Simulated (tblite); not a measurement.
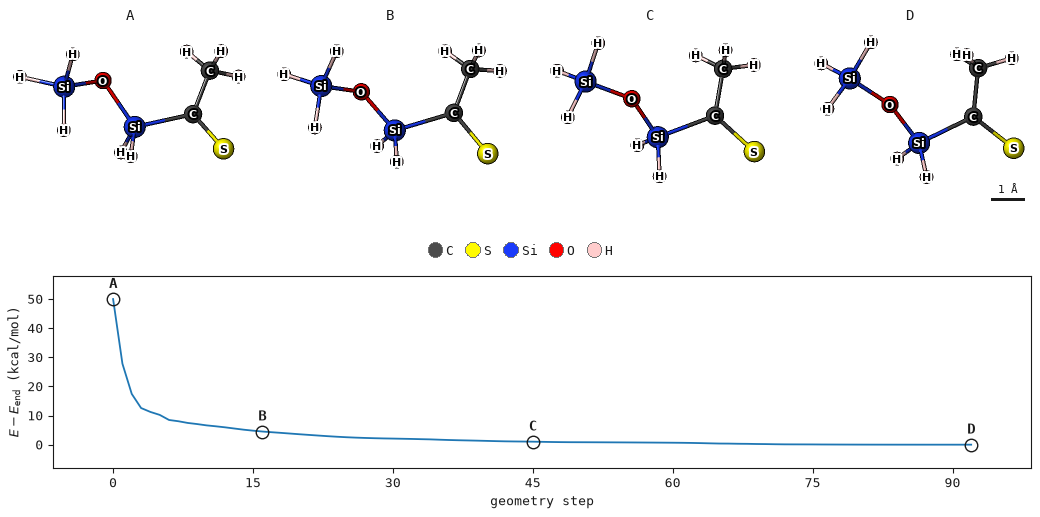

Frames of a relaxation of C$_{2}$H$_{8}$OSSi$_{2}$, marked on the history of the run. A ball-and-stick model, seen at a tilt.

Method: GFN2-xTB geometry optimisation, gas phase in tblite 0.8.0. 

Describe the path.

The atom that moves furthest after the best rigid fit is an H atom (1.10 Å). Largest moves by element: H 1.10 Å, O 0.92 Å, S 0.89 Å, Si 0.51 Å, C 0.41 Å. Some distances before and after: Si–Si 2.858 → 3.200 Å, C–S 1.423 → 1.629 Å, O–Si 1.729 → 1.616 Å, O–Si 1.710 → 1.624 Å. Among the angles between lasting bonds that change: Si–O–Si 112.4° → 162.0°, H–Si–H 106.6° → 113.9°, H–Si–H 105.7° → 112.6°. Among other motions, groups turn about C–C by about 40°, O–Si by about 40°, O–Si by about 35°. The energy falls by 50.0 kcal/mol in 92 geometry steps. From step 0 to 16: the O atom moves most (0.43 Å), energy −45.5 kcal/mol. From step 16 to 45: the O atom moves most (0.56 Å), energy −3.49 kcal/mol. From step 45 to 92: an H atom moves most (0.63 Å), energy −1.03 kcal/mol.

```json
{"step": "0", "E − E(0), kcal/mol": "0.00"}
{"step": "1", "E − E(0), kcal/mol": "-22.19"}
{"step": "2", "E − E(0), kcal/mol": "-32.57"}
{"step": "3", "E − E(0), kcal/mol": "-37.41"}
{"step": "4", "E − E(0), kcal/mol": "-38.76"}
{"step": "5", "E − E(0), kcal/mol": "-39.77"}
{"step": "6", "E − E(0), kcal/mol": "-41.52"}
{"step": "7", "E − E(0), kcal/mol": "-41.95"}
{"step": "8", "E − E(0), kcal/mol": "-42.53"}
{"step": "9", "E − E(0), kcal/mol": "-42.91"}
{"step": "10", "E − E(0), kcal/mol": "-43.36"}
{"step": "14", "E − E(0), kcal/mol": "-44.85"}
{"step": "19", "E − E(0), kcal/mol": "-46.18"}
{"step": "23", "E − E(0), kcal/mol": "-47.08"}
{"step": "27", "E − E(0), kcal/mol": "-47.68"}
{"step": "32", "E − E(0), kcal/mol": "-48.02"}
{"step": "36", "E − E(0), kcal/mol": "-48.39"}
{"step": "40", "E − E(0), kcal/mol": "-48.69"}
{"step": "45", "E − E(0), kcal/mol": "-48.96"}
{"step": "49", "E − E(0), kcal/mol": "-49.14"}
{"step": "53", "E − E(0), kcal/mol": "-49.19"}
{"step": "57", "E − E(0), kcal/mol": "-49.26"}
{"step": "62", "E − E(0), kcal/mol": "-49.39"}
{"step": "66", "E − E(0), kcal/mol": "-49.62"}
{"step": "70", "E − E(0), kcal/mol": "-49.79"}
{"step": "75", "E − E(0), kcal/mol": "-49.91"}
{"step": "79", "E − E(0), kcal/mol": "-49.96"}
{"step": "83", "E − E(0), kcal/mol": "-49.98"}
{"step": "88", "E − E(0), kcal/mol": "-49.99"}
{"step": "92", "E − E(0), kcal/mol": "-49.99"}
```

Run time: the GFN2-xTB geometry optimisation behind this (14 atoms in its input) needed 1.1 s of wall time on one thread of Arm Neoverse N1, with a peak memory of 0.18 GiB. The host was shared with other jobs.
